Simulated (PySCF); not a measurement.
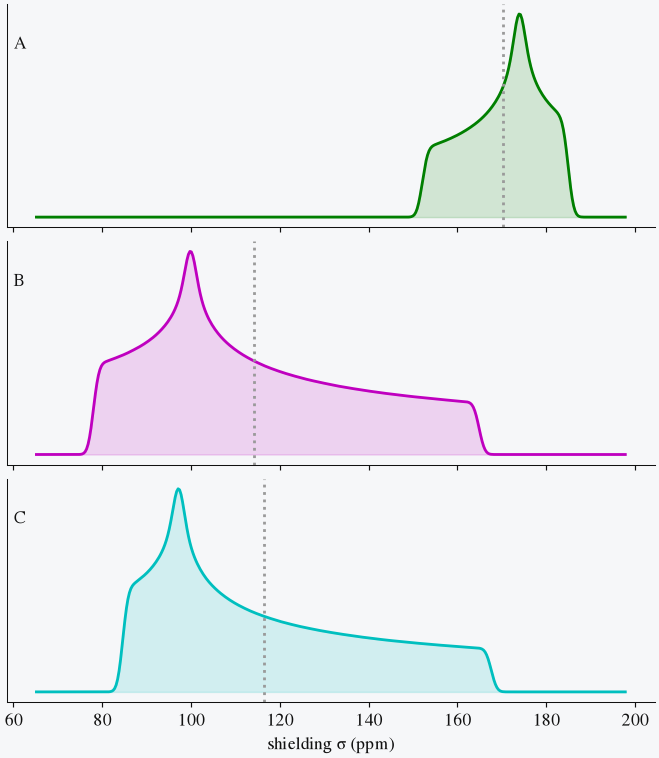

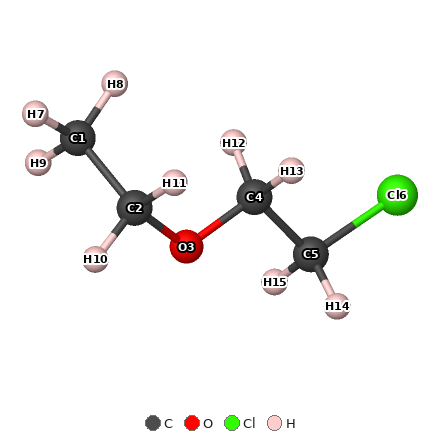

Static powder patterns (¹³C) from GIAO shielding tensors of C₄H₉ClO (2-chloroethyl ethyl ether), SMILES CCOCCCl, PBE0/pcSseg-1 (IEF-PCM tetrahydrofuran), PySCF, at a PBE0-D3(BJ)/def2-SVP geometry (no frequency check); absolute shielding, one fixed geometry of the isolated molecule without any motion, no dipolar terms. The dotted line is the isotropic value; skew is 3(σiso − σ22)/span.

### The patterns belong to C1, C4 and C2, from the top. Give the principal values, span and skew.

C1: σ11, σ22, σ33 = 152, 174, 185 ppm, isotropic 170, span 33 ppm, skew −0.33; C4: σ11, σ22, σ33 = 78, 100, 165 ppm, isotropic 114, span 87 ppm, skew 0.50; C2: σ11, σ22, σ33 = 85, 97, 168 ppm, isotropic 116, span 83 ppm, skew 0.70.

Caveats: one conformer of a flexible molecule.

Run time: the PBE0/pcSseg-1 NMR shielding run behind this (15 atoms in its input) took 48 s of wall time on one thread (processor not recorded).
